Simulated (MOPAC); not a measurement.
# [C2H16B12]2− ([closo-1-(Et)B12H11]2-), step by step, part 2 of 2

MOPAC 23.2.5.

**7. The triplet: a structure relaxation at MNDO (run 6)**

Contents of calc.mop:

```
UHF TRIPLET CHARGE=-2 CYCLES=200 GNORM=0.5 MNDO AUX(PRECISION=6) T=10M THREADS=1
MNDO optimise

B     -0.752298 1    -0.553006 1     0.104573 1
B      0.643006 1    -0.711964 1     1.292201 1
B     -0.587207 1     1.107642 1    -0.655317 1
B      2.338317 1     1.020679 1    -0.371302 1
B      0.844024 1     1.951979 1     0.075737 1
B      1.606572 1     0.827251 1     1.279278 1
B      1.826629 1    -0.402986 1    -1.376733 1
B     -0.201229 1     0.880650 1     1.105377 1
B      2.212686 1    -0.627751 1     0.381263 1
B      0.018161 1    -0.346032 1    -1.551907 1
B      0.776920 1    -1.469677 1    -0.348471 1
B      0.982878 1     1.191712 1    -1.567059 1
C     -2.122700 1    -1.345823 1     0.305966 1
C     -3.397977 1    -0.566549 1     0.638670 1
H     -1.983786 1    -2.106143 1     1.114552 1
H     -2.334375 1    -1.939403 1    -0.618263 1
H     -4.265238 1    -1.263718 1     0.741878 1
H     -3.325249 1    -0.015803 1     1.598061 1
H     -3.673232 1     0.159774 1    -0.152282 1
H      0.540026 1    -1.353904 1     2.260511 1
H     -1.519848 1     1.709995 1    -1.011753 1
H      3.365962 1     1.547557 1    -0.529327 1
H      0.858442 1     3.108767 1     0.220395 1
H      2.135357 1     1.222927 1     2.239911 1
H      2.505720 1    -0.843498 1    -2.215651 1
H     -0.871493 1     1.327138 1     1.948668 1
H      3.152643 1    -1.220762 1     0.733688 1
H     -0.508020 1    -0.739416 1    -2.515642 1
H      0.765741 1    -2.626658 1    -0.495117 1
H      1.090035 1     1.834151 1    -2.534012 1
```

Started as:

```
$ mopac calc.mop
```

calc.out:

```text
MOPAC v23.2.5
MNDO CALCULATION RESULTS
[...]
 *  GNORM      - EXIT WHEN GRADIENT NORM DROPS BELOW 0.500
[...]
           Empirical Formula: C2 H16 B12  =    30 atoms
      MOLECULAR POINT GROUP   :   Cs
[...]
 CYCLE:     1 TIME:   0.102 TIME LEFT: 10.00M  GRAD.:   107.004 HEAT: -32.89897
[...]
 CYCLE:    65 TIME:   0.023 TIME LEFT:  9.98M  GRAD.:     0.492 HEAT: -47.71325
[...]
     SCF FIELD WAS ACHIEVED
[...]
          FINAL HEAT OF FORMATION =        -47.71320 KCAL/MOL =    -199.63205 KJ/MOL
          COSMO AREA              =        213.20 SQUARE ANGSTROMS
          COSMO VOLUME            =        243.41 CUBIC ANGSTROMS
          GRADIENT NORM           =          0.49229          =       0.08988 PER ATOM
          IONIZATION POTENTIAL    =         -1.500638 EV
          ALPHA SOMO LUMO (EV)    =          1.501  8.475
          BETA  SOMO LUMO (EV)    =         -2.231  4.439
          NO. OF ALPHA ELECTRONS  =         32
          NO. OF BETA  ELECTRONS  =         30
          MOLECULAR WEIGHT        =        169.8684         POINT GROUP:  C1
[...]
              NET ATOMIC CHARGES AND DIPOLE CONTRIBUTIONS
  ATOM NO.   TYPE          CHARGE      No. of ELECS.   s-Pop       p-Pop
    1          B          -0.042218        3.0422     1.45112     1.59110
    2          B          -0.028693        3.0287     1.13720     1.89150
    3          B          -0.162393        3.1624     1.10985     2.05254
    4          B          -0.109619        3.1096     1.09219     2.01743
    5          B          -0.119617        3.1196     1.09045     2.02917
    6          B          -0.184954        3.1850     1.09211     2.09284
    7          B          -0.132836        3.1328     1.08812     2.04471
    8          B          -0.039987        3.0400     1.14041     1.89958
    9          B          -0.115395        3.1154     1.08870     2.02670
   10          B          -0.102739        3.1027     1.10678     1.99596
   11          B          -0.179927        3.1799     1.10848     2.07144
   12          B          -0.130313        3.1303     1.08912     2.04120
[...]
 DIPOLE           X         Y         Z       TOTAL
 POINT-CHG.    -3.764    -1.024     1.149     4.066
 HYBRID        -0.141    -0.225    -0.518     0.582
 SUM           -3.905    -1.249     0.631     4.148
[...]
                    (S**2)  =    2.009492
[...]
 * JOB ENDED NORMALLY *
[...]
```

Run time: 1.7 s. Hardware: 1 thread of Arm Neoverse N1, shared host.

Step by step:

```csv
step,energy from the first frame kept (eV),largest force (eV/Å)
0,0.0000,3.0759
3,-0.4168,0.9017
6,-0.4873,0.7007
9,-0.5511,0.5718
12,-0.5895,0.3386
15,-0.6009,0.3230
18,-0.6100,0.1398
21,-0.6146,0.1972
24,-0.6182,0.1324
27,-0.6209,0.1029
30,-0.6259,0.0717
33,-0.6296,0.0672
36,-0.6333,0.0702
39,-0.6362,0.0404
42,-0.6379,0.0353
45,-0.6403,0.0331
48,-0.6412,0.0273
51,-0.6417,0.0164
54,-0.6419,0.0129
57,-0.6420,0.0105
60,-0.6422,0.0111
63,-0.6424,0.0162
64,-0.6424,0.0073
```

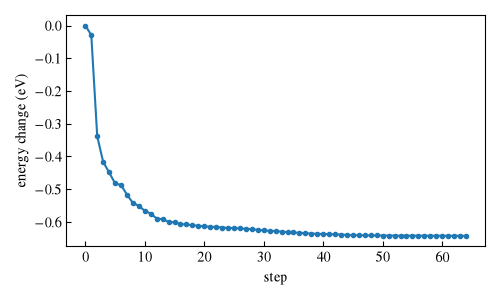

Energy along the run.

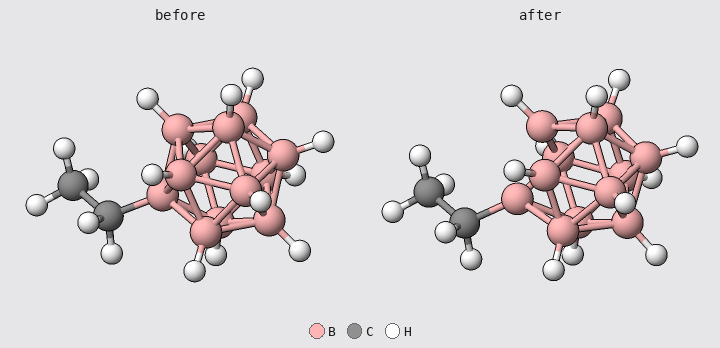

Before and after, at one scale.

After the run. Some bond lengths: B4–B5 1.785 Å, B2–B6 1.795 Å, B3–B8 1.713 Å, B5–B8 1.824 Å, B6–B8 1.796 Å, B2–B9 1.824 Å, B4–B9 1.790 Å, B7–B9 1.769 Å, B1–B10 1.866 Å, B7–B10 1.780 Å, B2–B11 1.724 Å, B10–B11 1.843 Å, B3–B12 1.850 Å, B5–B12 1.768 Å, B10–B12 1.775 Å, B1–C13 1.608 Å. Some angles: B4–B5–B8 109.0°, B4–B5–B12 62.7°, B8–B5–B12 106.2°, B5–B4–B9 110.4°, B2–B6–B8 65.1°, B6–B2–B9 60.7°, B6–B2–B11 111.0°, B9–B2–B11 63.3°, B3–B8–B5 64.0°, B3–B8–B6 111.2°.

**8. Results**

The summary covers parts 1 to 2.

```
                                                                    quantity            value
                                                    run 1, MNDO: HOMO energy         -2.55 eV
                                                    run 1, MNDO: LUMO energy          8.44 eV
                                                  run 1, MNDO: HOMO–LUMO gap         10.99 eV
                                              run 1, MNDO: heat of formation  -150.0 kcal/mol
                                     run 2, MNDO: lowest harmonic wavenumber          18 cm⁻¹
                                    run 2, MNDO: highest harmonic wavenumber        3329 cm⁻¹
                                              run 2, MNDO: zero-point energy     637.1 kJ/mol
                                                   run 3, MNDO: total energy     -48.92737 Eh
                                      run 4, INDO/S(8 orbitals): HOMO energy         -1.79 eV
                                      run 4, INDO/S(8 orbitals): LUMO energy          7.28 eV
                                    run 4, INDO/S(8 orbitals): HOMO–LUMO gap          9.07 eV
run 4, INDO/S(8 orbitals): lowest excitation energy within this active space          5.08 eV
                                                triplet, run 5: total energy     -48.74079 Eh
                                  triplet, run 5: HOMO energy (over α and β)          2.08 eV
                                  triplet, run 5: LUMO energy (over α and β)          3.30 eV
                                           triplet, run 5: heat of formation   -32.9 kcal/mol
                                                        triplet, run 5: ⟨S²⟩            2.007
                                  triplet, run 6: HOMO energy (over α and β)          1.50 eV
                                  triplet, run 6: LUMO energy (over α and β)          4.44 eV
                                           triplet, run 6: heat of formation   -47.7 kcal/mol
                                                        triplet, run 6: ⟨S²⟩            2.009
                            vertical energy of the triplet above the singlet         5.077 eV
      adiabatic energy of the triplet above the singlet (no zero-point term)         4.435 eV
```

At this shape the triplet lies 5.08 eV (117 kcal/mol) above the singlet. For an anion a state so high probably lies above electron detachment. The adiabatic energy of the triplet above the singlet (no zero-point term) is 4.43 eV (102 kcal/mol). The optimisation (run 1, MNDO) took 37 steps and changed the energy by -1.673 eV. All 84 modes (run 2, MNDO) are real, though the softest (18 cm⁻¹) is within numerical noise. The HOMO (triplet, run 5) lies at positive energy, 2.08 eV: the electron is unbound at this level or held by a compact basis; values depend on the basis. The optimisation (triplet, run 6) took 64 steps and changed the energy by -0.642 eV.
